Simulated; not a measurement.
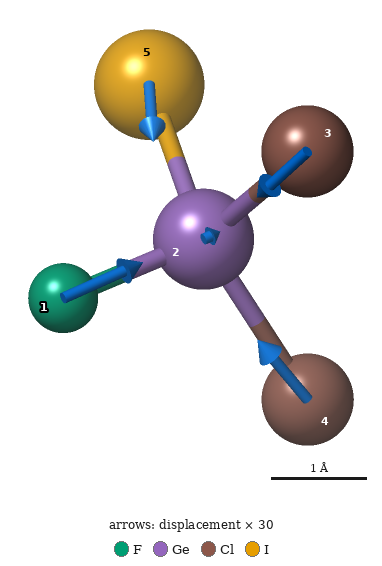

This is a relaxation of GeICl2F. The starting structure is drawn; blue arrows show the displacements, 30 times their true length. The two geometries are superimposed by the best rigid fit.

A ball-and-stick model, seen from a free direction.

The start comes from PBE-D4/def2-SVP.

Level of theory: RKS PBE0-D4/def2-TZVP.

The input:
```yaml
crystal:
  periodic: [false, false, false]
  atoms:
    - {symbol: F, position_ang: [-0.403637, -0.050516, 1.749595]}
    - {symbol: Ge, position_ang: [-0.008317, -0.060218, 0.051660]}
    - {symbol: Cl, position_ang: [1.742369, -1.284461, -0.174423]}
    - {symbol: Cl, position_ang: [-1.666146, -0.967544, -0.969197]}
    - {symbol: I, position_ang: [0.385531, 2.289039, -0.699036]}
basis:
  gaussian: {orbitals: def2-TZVP}
hamiltonian: {xc: pbe0, dispersion: d4}
relax: {f_tol: 0.005, max_steps: 150}
```

What did the optimiser do to the structure, and how much energy did it gain?

The energy falls by 3.70 kJ/mol in 4 geometry steps. The largest force component goes from 0.8 to 0.00083 eV/Å. The atom that moves furthest after the best rigid fit is F1 (0.034 Å). By element the largest moves are F 0.034 Å, Cl 0.031 Å, I 0.030 Å, Ge 0.007 Å. Among the contacts that change: Ge2–Cl3 2.148 → 2.116 Å, Ge2–I5 2.498 → 2.466 Å, F1–Ge2 1.743 → 1.717 Å. The run took roughly 90 core-seconds on a shared host.
